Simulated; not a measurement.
Molecular dynamics of BH₄Cl (part 1 of 4)

System: BH₄Cl.
Method: RKS B3LYP/def2-SVP.

It belongs to a series of runs on one base structure; here: dynamics from the highest image of the converged band. Figures and captions count atoms from 1; the log counts them from 0 in places.

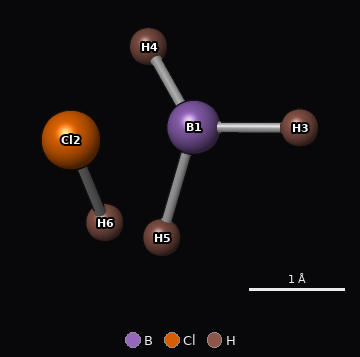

**Figure 1.** The input geometry (ball-and-stick view, seen at a tilt; atoms are numbered from 1 in the order of the input). Bond lengths as drawn: B–H 1.20 to 1.27 Å and Cl–H 1.49 Å.

The input:
```yaml
crystal:
  periodic: [false, false, false]
  atoms:
    - { symbol: B, position_ang: [0.015983, -0.274045, 0.021835] }
    - { symbol: Cl, position_ang: [0.001193, 0.043782, 2.154359] }
    - { symbol: H, position_ang: [1.071654, 0.144422, -0.356404] }
    - { symbol: H, position_ang: [-1.059732, 0.083744, -0.36215] }
    - { symbol: H, position_ang: [0.051654, -1.540294, 0.163546] }
    - { symbol: H, position_ang: [0.037049, -1.12821, 1.235114] }
basis:
  gaussian: { orbitals: def2-SVP }
hamiltonian:
  xc: b3lyp
md:
  timestep: 0.5
  n_steps: 200
  ensemble: nve
  temperature: 100.0
  initial_velocities: maxwell_boltzmann
  seed: 6210
```

Run on 1 thread of Arm Neoverse V2, 24 GiB of memory available, shared host.

Launch command:
```bash
dft run input.yaml --threads 1 --pin off --max-ram 2048MiB --backend cpu --events-out ev --progress --plain --runs-dir out
```

Log:
```
Engine: dft, aarch64-unknown-linux-gnu
Functional definition: B3LYP
  parameter a0 = 0.2
  parameter ax = 0.72
  parameter ac = 0.81
  exchange = (1 - a0 - ax)*slater_x + ax*b88_x + a0*exact_x
  correlation = (1 - ac)*vwn_rpa_c + ac*lyp_c
555 factors; integrals over basis functions are off by at most 4.5e-4 eV
mean field evaluation 1: about -13257.4381 eV, gradient 1.9e1 eV
mean field evaluation 2: about -13257.3804 eV, gradient 2.1e1 eV
mean field evaluation 4: about -13258.8844 eV, gradient 7.4e-1 eV
mean field evaluation 8: about -13258.8846 eV, gradient 2.9e-3 eV
mean field -13258.88459208 eV, -487.2550215640 hartree, gradient 2.5e-5 eV, S^2 0.000000; 0 other end points of the search recorded, 0 dependent functions left out
the calculation of the forces begins
reference -13258.88477961 eV, -487.2550284556 hartree; 13, 13 occupied and 39, 39 virtual orbitals, 555 factors
md step     0: t =     0.00 fs  T =   100.0 K  F+E_penalty+E_count = -13258.88459208 eV  E_kin = 0.051704 eV  conserved = -13258.83288808 eV  (21 SCF iters)
these checks for a lower state are left out or cut short: starts, cluster_reference, orbital_swaps, neighbouring_geometries, increment
555 factors; integrals over basis functions are off by at most 4.5e-4 eV
mean field evaluation 16: about -13258.8840 eV, gradient 9.1e-4 eV
mean field -13258.88395138 eV, -487.2549980187 hartree, gradient 6.3e-6 eV, S^2 0.000000; 0 other end points of the search recorded, 0 dependent functions left out
the calculation of the forces begins
reference -13258.88413915 eV, -487.2550049192 hartree; 13, 13 occupied and 39, 39 virtual orbitals, 555 factors
md step     1: t =     0.50 fs  T =    98.8 K  F+E_penalty+E_count = -13258.88395138 eV  E_kin = 0.051076 eV  conserved = -13258.83287490 eV  (21 SCF iters)
[... from here on the SCF iterations and repeated set-up lines of each step are left out, up to the last step ...]
md step     2: t =     1.00 fs  T =    95.5 K  F+E_penalty+E_count = -13258.88221015 eV  E_kin = 0.049364 eV  conserved = -13258.83284579 eV  (21 SCF iters)
md step     3: t =     1.50 fs  T =    90.9 K  F+E_penalty+E_count = -13258.87981676 eV  E_kin = 0.047009 eV  conserved = -13258.83280785 eV  (21 SCF iters)
md step     4: t =     2.00 fs  T =    86.3 K  F+E_penalty+E_count = -13258.87736376 eV  E_kin = 0.044595 eV  conserved = -13258.83276905 eV  (21 SCF iters)
md step     5: t =     2.50 fs  T =    82.6 K  F+E_penalty+E_count = -13258.87546193 eV  E_kin = 0.042725 eV  conserved = -13258.83273646 eV  (21 SCF iters)
md step     6: t =     3.00 fs  T =    81.1 K  F+E_penalty+E_count = -13258.87462523 eV  E_kin = 0.041909 eV  conserved = -13258.83271591 eV  (21 SCF iters)
md step     7: t =     3.50 fs  T =    82.1 K  F+E_penalty+E_count = -13258.87518136 eV  E_kin = 0.042471 eV  conserved = -13258.83271034 eV  (21 SCF iters)
md step     8: t =     4.00 fs  T =    86.1 K  F+E_penalty+E_count = -13258.87722155 eV  E_kin = 0.044501 eV  conserved = -13258.83272039 eV  (21 SCF iters)
md step     9: t =     4.50 fs  T =    92.5 K  F+E_penalty+E_count = -13258.88059093 eV  E_kin = 0.047847 eV  conserved = -13258.83274414 eV  (24 SCF iters)
md step    10: t =     5.00 fs  T =   100.9 K  F+E_penalty+E_count = -13258.88492147 eV  E_kin = 0.052144 eV  conserved = -13258.83277735 eV  (24 SCF iters)
md step    11: t =     5.50 fs  T =   110.0 K  F+E_penalty+E_count = -13258.88970269 eV  E_kin = 0.056889 eV  conserved = -13258.83281346 eV  (24 SCF iters)
md step    12: t =     6.00 fs  T =   119.0 K  F+E_penalty+E_count = -13258.89438389 eV  E_kin = 0.061538 eV  conserved = -13258.83284548 eV  (24 SCF iters)
md step    13: t =     6.50 fs  T =   126.9 K  F+E_penalty+E_count = -13258.89848892 eV  E_kin = 0.065622 eV  conserved = -13258.83286654 eV  (24 SCF iters)
md step    14: t =     7.00 fs  T =   133.2 K  F+E_penalty+E_count = -13258.90172395 eV  E_kin = 0.068852 eV  conserved = -13258.83287195 eV  (24 SCF iters)
md step    15: t =     7.50 fs  T =   137.7 K  F+E_penalty+E_count = -13258.90404988 eV  E_kin = 0.071189 eV  conserved = -13258.83286071 eV  (24 SCF iters)
md step    16: t =     8.00 fs  T =   140.9 K  F+E_penalty+E_count = -13258.90569552 eV  E_kin = 0.072859 eV  conserved = -13258.83283617 eV  (24 SCF iters)
md step    17: t =     8.50 fs  T =   143.7 K  F+E_penalty+E_count = -13258.90710116 eV  E_kin = 0.074295 eV  conserved = -13258.83280578 eV  (24 SCF iters)
md step    18: t =     9.00 fs  T =   147.0 K  F+E_penalty+E_count = -13258.90880253 eV  E_kin = 0.076024 eV  conserved = -13258.83277832 eV  (22 SCF iters)
md step    19: t =     9.50 fs  T =   151.9 K  F+E_penalty+E_count = -13258.91129158 eV  E_kin = 0.078531 eV  conserved = -13258.83276090 eV  (24 SCF iters)
md step    20: t =    10.00 fs  T =   158.9 K  F+E_penalty+E_count = -13258.91490061 eV  E_kin = 0.082144 eV  conserved = -13258.83275687 eV  (24 SCF iters)
md step    21: t =    10.50 fs  T =   168.2 K  F+E_penalty+E_count = -13258.91974688 eV  E_kin = 0.086982 eV  conserved = -13258.83276500 eV  (23 SCF iters)
md step    22: t =    11.00 fs  T =   179.8 K  F+E_penalty+E_count = -13258.92574792 eV  E_kin = 0.092967 eV  conserved = -13258.83278057 eV  (24 SCF iters)
md step    23: t =    11.50 fs  T =   193.2 K  F+E_penalty+E_count = -13258.93268737 eV  E_kin = 0.099889 eV  conserved = -13258.83279882 eV  (23 SCF iters)
md step    24: t =    12.00 fs  T =   207.9 K  F+E_penalty+E_count = -13258.94029006 eV  E_kin = 0.107474 eV  conserved = -13258.83281646 eV  (24 SCF iters)
md step    25: t =    12.50 fs  T =   223.3 K  F+E_penalty+E_count = -13258.94827706 eV  E_kin = 0.115445 eV  conserved = -13258.83283226 eV  (24 SCF iters)
md step    26: t =    13.00 fs  T =   238.9 K  F+E_penalty+E_count = -13258.95639125 eV  E_kin = 0.123545 eV  conserved = -13258.83284612 eV  (24 SCF iters)
md step    27: t =    13.50 fs  T =   254.4 K  F+E_penalty+E_count = -13258.96440643 eV  E_kin = 0.131549 eV  conserved = -13258.83285760 eV  (24 SCF iters)
md step    28: t =    14.00 fs  T =   269.4 K  F+E_penalty+E_count = -13258.97213877 eV  E_kin = 0.139273 eV  conserved = -13258.83286552 eV  (24 SCF iters)
md step    29: t =    14.50 fs  T =   283.5 K  F+E_penalty+E_count = -13258.97946859 eV  E_kin = 0.146601 eV  conserved = -13258.83286795 eV  (24 SCF iters)
md step    30: t =    15.00 fs  T =   296.9 K  F+E_penalty+E_count = -13258.98636731 eV  E_kin = 0.153504 eV  conserved = -13258.83286379 eV  (24 SCF iters)
md step    31: t =    15.50 fs  T =   309.6 K  F+E_penalty+E_count = -13258.99291229 eV  E_kin = 0.160059 eV  conserved = -13258.83285360 eV  (24 SCF iters)
md step    32: t =    16.00 fs  T =   321.9 K  F+E_penalty+E_count = -13258.99927699 eV  E_kin = 0.166437 eV  conserved = -13258.83283964 eV  (24 SCF iters)
md step    33: t =    16.50 fs  T =   334.3 K  F+E_penalty+E_count = -13259.00569421 eV  E_kin = 0.172869 eV  conserved = -13258.83282542 eV  (24 SCF iters)
md step    34: t =    17.00 fs  T =   347.3 K  F+E_penalty+E_count = -13259.01240071 eV  E_kin = 0.179586 eV  conserved = -13258.83281460 eV  (24 SCF iters)
md step    35: t =    17.50 fs  T =   361.2 K  F+E_penalty+E_count = -13259.01957965 eV  E_kin = 0.186770 eV  conserved = -13258.83280979 eV  (24 SCF iters)
md step    36: t =    18.00 fs  T =   376.2 K  F+E_penalty+E_count = -13259.02731841 eV  E_kin = 0.194506 eV  conserved = -13258.83281228 eV  (24 SCF iters)
md step    37: t =    18.50 fs  T =   392.2 K  F+E_penalty+E_count = -13259.03559143 eV  E_kin = 0.202770 eV  conserved = -13258.83282105 eV  (22 SCF iters)
md step    38: t =    19.00 fs  T =   408.9 K  F+E_penalty+E_count = -13259.04427428 eV  E_kin = 0.211440 eV  conserved = -13258.83283390 eV  (24 SCF iters)
md step    39: t =    19.50 fs  T =   426.1 K  F+E_penalty+E_count = -13259.05317991 eV  E_kin = 0.220333 eV  conserved = -13258.83284725 eV  (24 SCF iters)
md step    40: t =    20.00 fs  T =   443.4 K  F+E_penalty+E_count = -13259.06210857 eV  E_kin = 0.229250 eV  conserved = -13258.83285827 eV  (24 SCF iters)
md step    41: t =    20.50 fs  T =   460.4 K  F+E_penalty+E_count = -13259.07089340 eV  E_kin = 0.238029 eV  conserved = -13258.83286459 eV  (24 SCF iters)
md step    42: t =    21.00 fs  T =   476.9 K  F+E_penalty+E_count = -13259.07943497 eV  E_kin = 0.246570 eV  conserved = -13258.83286522 eV  (24 SCF iters)
md step    43: t =    21.50 fs  T =   492.9 K  F+E_penalty+E_count = -13259.08771976 eV  E_kin = 0.254860 eV  conserved = -13258.83285943 eV  (24 SCF iters)
md step    44: t =    22.00 fs  T =   508.6 K  F+E_penalty+E_count = -13259.09582826 eV  E_kin = 0.262981 eV  conserved = -13258.83284733 eV  (24 SCF iters)
md step    45: t =    22.50 fs  T =   524.3 K  F+E_penalty+E_count = -13259.10393120 eV  E_kin = 0.271101 eV  conserved = -13258.83283034 eV  (24 SCF iters)
md step    46: t =    23.00 fs  T =   540.5 K  F+E_penalty+E_count = -13259.11226524 eV  E_kin = 0.279453 eV  conserved = -13258.83281241 eV  (23 SCF iters)
md step    47: t =    23.50 fs  T =   557.5 K  F+E_penalty+E_count = -13259.12107227 eV  E_kin = 0.288272 eV  conserved = -13258.83280034 eV  (23 SCF iters)
md step    48: t =    24.00 fs  T =   575.8 K  F+E_penalty+E_count = -13259.13049972 eV  E_kin = 0.297698 eV  conserved = -13258.83280195 eV  (23 SCF iters)
md step    49: t =    24.50 fs  T =   595.1 K  F+E_penalty+E_count = -13259.14049109 eV  E_kin = 0.307669 eV  conserved = -13258.83282207 eV  (23 SCF iters)
md step    50: t =    25.00 fs  T =   614.8 K  F+E_penalty+E_count = -13259.15072385 eV  E_kin = 0.317865 eV  conserved = -13258.83285884 eV  (23 SCF iters)
md step    51: t =    25.50 fs  T =   633.9 K  F+E_penalty+E_count = -13259.16064690 eV  E_kin = 0.327744 eV  conserved = -13258.83290303 eV  (24 SCF iters)
md step    52: t =    26.00 fs  T =   651.2 K  F+E_penalty+E_count = -13259.16962413 eV  E_kin = 0.336683 eV  conserved = -13258.83294154 eV  (24 SCF iters)
md step    53: t =    26.50 fs  T =   665.7 K  F+E_penalty+E_count = -13259.17713201 eV  E_kin = 0.344169 eV  conserved = -13258.83296298 eV  (24 SCF iters)
md step    54: t =    27.00 fs  T =   676.9 K  F+E_penalty+E_count = -13259.18292837 eV  E_kin = 0.349966 eV  conserved = -13258.83296226 eV  (24 SCF iters)
md step    55: t =    27.50 fs  T =   685.0 K  F+E_penalty+E_count = -13259.18712598 eV  E_kin = 0.354184 eV  conserved = -13258.83294161 eV  (24 SCF iters)
md step    56: t =    28.00 fs  T =   690.9 K  F+E_penalty+E_count = -13259.19015268 eV  E_kin = 0.357244 eV  conserved = -13258.83290876 eV  (21 SCF iters)
md step    57: t =    28.50 fs  T =   695.8 K  F+E_penalty+E_count = -13259.19262529 eV  E_kin = 0.359752 eV  conserved = -13258.83287368 eV  (24 SCF iters)
md step    58: t =    29.00 fs  T =   700.8 K  F+E_penalty+E_count = -13259.19518653 eV  E_kin = 0.362341 eV  conserved = -13258.83284574 eV  (24 SCF iters)
md step    59: t =    29.50 fs  T =   706.9 K  F+E_penalty+E_count = -13259.19835012 eV  E_kin = 0.365518 eV  conserved = -13258.83283192 eV  (24 SCF iters)
md step    60: t =    30.00 fs  T =   714.7 K  F+E_penalty+E_count = -13259.20238485 eV  E_kin = 0.369549 eV  conserved = -13258.83283577 eV  (23 SCF iters)
md step    61: t =    30.50 fs  T =   724.1 K  F+E_penalty+E_count = -13259.20725539 eV  E_kin = 0.374399 eV  conserved = -13258.83285686 eV  (24 SCF iters)
md step    62: t =    31.00 fs  T =   734.4 K  F+E_penalty+E_count = -13259.21262807 eV  E_kin = 0.379737 eV  conserved = -13258.83289073 eV  (23 SCF iters)
md step    63: t =    31.50 fs  T =   744.6 K  F+E_penalty+E_count = -13259.21794189 eV  E_kin = 0.385012 eV  conserved = -13258.83292947 eV  (24 SCF iters)
md step    64: t =    32.00 fs  T =   753.5 K  F+E_penalty+E_count = -13259.22253440 eV  E_kin = 0.389571 eV  conserved = -13258.83296316 eV  (24 SCF iters)
md step    65: t =    32.50 fs  T =   759.7 K  F+E_penalty+E_count = -13259.22579985 eV  E_kin = 0.392818 eV  conserved = -13258.83298185 eV  (24 SCF iters)
md step    66: t =    33.00 fs  T =   762.7 K  F+E_penalty+E_count = -13259.22734687 eV  E_kin = 0.394368 eV  conserved = -13258.83297845 eV  (24 SCF iters)
md step    67: t =    33.50 fs  T =   762.3 K  F+E_penalty+E_count = -13259.22711390 eV  E_kin = 0.394163 eV  conserved = -13258.83295105 eV  (24 SCF iters)
md step    68: t =    34.00 fs  T =   759.1 K  F+E_penalty+E_count = -13259.22540303 eV  E_kin = 0.392498 eV  conserved = -13258.83290490 eV  (24 SCF iters)
md step    69: t =    34.50 fs  T =   754.2 K  F+E_penalty+E_count = -13259.22280431 eV  E_kin = 0.389952 eV  conserved = -13258.83285231 eV  (24 SCF iters)
md step    70: t =    35.00 fs  T =   748.9 K  F+E_penalty+E_count = -13259.22001374 eV  E_kin = 0.387204 eV  conserved = -13258.83280969 eV  (24 SCF iters)
md step    71: t =    35.50 fs  T =   744.2 K  F+E_penalty+E_count = -13259.21759216 eV  E_kin = 0.384800 eV  conserved = -13258.83279174 eV  (24 SCF iters)
md step    72: t =    36.00 fs  T =   740.7 K  F+E_penalty+E_count = -13259.21575134 eV  E_kin = 0.382946 eV  conserved = -13258.83280505 eV  (23 SCF iters)
md step    73: t =    36.50 fs  T =   737.7 K  F+E_penalty+E_count = -13259.21426137 eV  E_kin = 0.381417 eV  conserved = -13258.83284457 eV  (23 SCF iters)
md step    74: t =    37.00 fs  T =   734.2 K  F+E_penalty+E_count = -13259.21253096 eV  E_kin = 0.379636 eV  conserved = -13258.83289493 eV  (21 SCF iters)
md step    75: t =    37.50 fs  T =   729.0 K  F+E_penalty+E_count = -13259.20983742 eV  E_kin = 0.376901 eV  conserved = -13258.83293687 eV  (24 SCF iters)
md step    76: t =    38.00 fs  T =   720.8 K  F+E_penalty+E_count = -13259.20561224 eV  E_kin = 0.372657 eV  conserved = -13258.83295531 eV  (24 SCF iters)
md step    77: t =    38.50 fs  T =   709.3 K  F+E_penalty+E_count = -13259.19966472 eV  E_kin = 0.366720 eV  conserved = -13258.83294429 eV  (24 SCF iters)
md step    78: t =    39.00 fs  T =   695.0 K  F+E_penalty+E_count = -13259.19226427 eV  E_kin = 0.359356 eV  conserved = -13258.83290847 eV  (24 SCF iters)
md step    79: t =    39.50 fs  T =   679.3 K  F+E_penalty+E_count = -13259.18406494 eV  E_kin = 0.351206 eV  conserved = -13258.83285925 eV  (25 SCF iters)
md step    80: t =    40.00 fs  T =   663.6 K  F+E_penalty+E_count = -13259.17592181 eV  E_kin = 0.343111 eV  conserved = -13258.83281062 eV  (25 SCF iters)
md step    81: t =    40.50 fs  T =   649.7 K  F+E_penalty+E_count = -13259.16866935 eV  E_kin = 0.335895 eV  conserved = -13258.83277386 eV  (25 SCF iters)
md step    82: t =    41.00 fs  T =   638.6 K  F+E_penalty+E_count = -13259.16293242 eV  E_kin = 0.330175 eV  conserved = -13258.83275717 eV  (25 SCF iters)
md step    83: t =    41.50 fs  T =   631.0 K  F+E_penalty+E_count = -13259.15900069 eV  E_kin = 0.326238 eV  conserved = -13258.83276315 eV  (25 SCF iters)
md step    84: t =    42.00 fs  T =   626.6 K  F+E_penalty+E_count = -13259.15678348 eV  E_kin = 0.323993 eV  conserved = -13258.83279013 eV  (25 SCF iters)
md step    85: t =    42.50 fs  T =   624.7 K  F+E_penalty+E_count = -13259.15583516 eV  E_kin = 0.323002 eV  conserved = -13258.83283280 eV  (25 SCF iters)
md step    86: t =    43.00 fs  T =   623.9 K  F+E_penalty+E_count = -13259.15544147 eV  E_kin = 0.322559 eV  conserved = -13258.83288285 eV  (25 SCF iters)
md step    87: t =    43.50 fs  T =   622.4 K  F+E_penalty+E_count = -13259.15475712 eV  E_kin = 0.321828 eV  conserved = -13258.83292949 eV  (25 SCF iters)
md step    88: t =    44.00 fs  T =   619.0 K  F+E_penalty+E_count = -13259.15298308 eV  E_kin = 0.320022 eV  conserved = -13258.83296070 eV  (25 SCF iters)
md step    89: t =    44.50 fs  T =   612.3 K  F+E_penalty+E_count = -13259.14956058 eV  E_kin = 0.316595 eV  conserved = -13258.83296571 eV  (25 SCF iters)
md step    90: t =    45.00 fs  T =   602.3 K  F+E_penalty+E_count = -13259.14434105 eV  E_kin = 0.311402 eV  conserved = -13258.83293895 eV  (25 SCF iters)
md step    91: t =    45.50 fs  T =   589.5 K  F+E_penalty+E_count = -13259.13767351 eV  E_kin = 0.304790 eV  conserved = -13258.83288359 eV  (22 SCF iters)
md step    92: t =    46.00 fs  T =   575.5 K  F+E_penalty+E_count = -13259.13035412 eV  E_kin = 0.297541 eV  conserved = -13258.83281322 eV  (25 SCF iters)
md step    93: t =    46.50 fs  T =   562.2 K  F+E_penalty+E_count = -13259.12341520 eV  E_kin = 0.290666 eV  conserved = -13258.83274951 eV  (25 SCF iters)
md step    94: t =    47.00 fs  T =   551.4 K  F+E_penalty+E_count = -13259.11779445 eV  E_kin = 0.285080 eV  conserved = -13258.83271490 eV  (25 SCF iters)
md step    95: t =    47.50 fs  T =   544.0 K  F+E_penalty+E_count = -13259.11399543 eV  E_kin = 0.281272 eV  conserved = -13258.83272318 eV  (25 SCF iters)
md step    96: t =    48.00 fs  T =   539.8 K  F+E_penalty+E_count = -13259.11188105 eV  E_kin = 0.279109 eV  conserved = -13258.83277241 eV  (25 SCF iters)
md step    97: t =    48.50 fs  T =   537.4 K  F+E_penalty+E_count = -13259.11070408 eV  E_kin = 0.277859 eV  conserved = -13258.83284496 eV  (25 SCF iters)
md step    98: t =    49.00 fs  T =   534.7 K  F+E_penalty+E_count = -13259.10937614 eV  E_kin = 0.276462 eV  conserved = -13258.83291402 eV  (25 SCF iters)
md step    99: t =    49.50 fs  T =   529.8 K  F+E_penalty+E_count = -13259.10687105 eV  E_kin = 0.273916 eV  conserved = -13258.83295519 eV  (25 SCF iters)
md step   100: t =    50.00 fs  T =   521.5 K  F+E_penalty+E_count = -13259.10259695 eV  E_kin = 0.269642 eV  conserved = -13258.83295514 eV  (25 SCF iters)
md step   101: t =    50.50 fs  T =   510.0 K  F+E_penalty+E_count = -13259.09659998 eV  E_kin = 0.263685 eV  conserved = -13258.83291536 eV  (25 SCF iters)
md step   102: t =    51.00 fs  T =   496.5 K  F+E_penalty+E_count = -13259.08954025 eV  E_kin = 0.256690 eV  conserved = -13258.83285010 eV  (25 SCF iters)
md step   103: t =    51.50 fs  T =   482.9 K  F+E_penalty+E_count = -13259.08247190 eV  E_kin = 0.249692 eV  conserved = -13258.83278017 eV  (25 SCF iters)
md step   104: t =    52.00 fs  T =   471.5 K  F+E_penalty+E_count = -13259.07652019 eV  E_kin = 0.243795 eV  conserved = -13258.83272560 eV  (20 SCF iters)
md step   105: t =    52.50 fs  T =   463.9 K  F+E_penalty+E_count = -13259.07256600 eV  E_kin = 0.239866 eV  conserved = -13258.83270028 eV  (20 SCF iters)
md step   106: t =    53.00 fs  T =   460.9 K  F+E_penalty+E_count = -13259.07102362 eV  E_kin = 0.238314 eV  conserved = -13258.83270936 eV  (20 SCF iters)
md step   107: t =    53.50 fs  T =   462.3 K  F+E_penalty+E_count = -13259.07175557 eV  E_kin = 0.239006 eV  conserved = -13258.83274950 eV  (20 SCF iters)
md step   108: t =    54.00 fs  T =   466.7 K  F+E_penalty+E_count = -13259.07412320 eV  E_kin = 0.241312 eV  conserved = -13258.83281073 eV  (20 SCF iters)
md step   109: t =    54.50 fs  T =   472.4 K  F+E_penalty+E_count = -13259.07714442 eV  E_kin = 0.244265 eV  conserved = -13258.83287922 eV  (20 SCF iters)
```

The B3LYP/def2-SVP dynamics run behind this (6 atoms in its input) needed 3 min (wall time) on one thread of Arm Neoverse V2. The machine was shared with other jobs. The program was a development build.
